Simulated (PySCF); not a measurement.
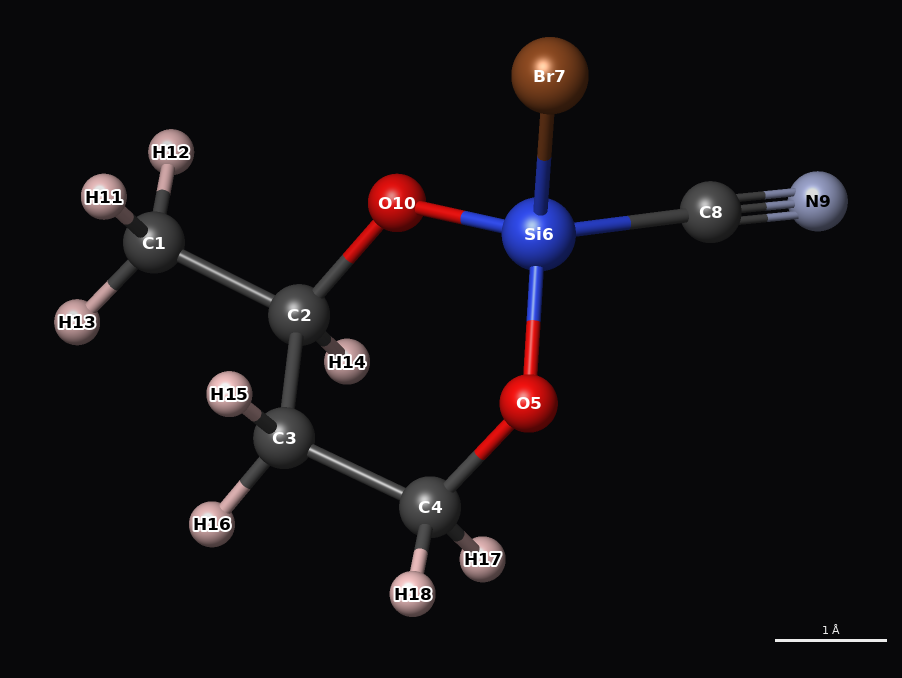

The computed structure is the end point of a PBE0-D3(BJ)/def2-SVP optimisation. No frequency run is at hand to confirm it as a minimum.

Give these bond angles: C1–C2–O10, C1–C2–H14, C2–O10–Si6, C3–C2–O10, O5–C4–H17, O5–C4–H18, O5–Si6–Br7, O5–Si6–C8, O5–Si6–O10, Si6–C8–N9, Br7–Si6–O10, O10–C2–H14.

```csv
angle,degrees
C1–C2–O10,107.6
C1–C2–H14,109.2
C2–O10–Si6,123.9
C3–C2–O10,111.0
O5–C4–H17,109.2
O5–C4–H18,107.1
O5–Si6–Br7,111.5
O5–Si6–C8,109.2
O5–Si6–O10,108.7
Si6–C8–N9,178.5
Br7–Si6–O10,111.4
O10–C2–H14,107.4
```

Cost: the PBE0-D3(BJ)/def2-SVP geometry optimisation behind this (18 atoms in its input) needed 10 min of wall time on one thread (processor not recorded).
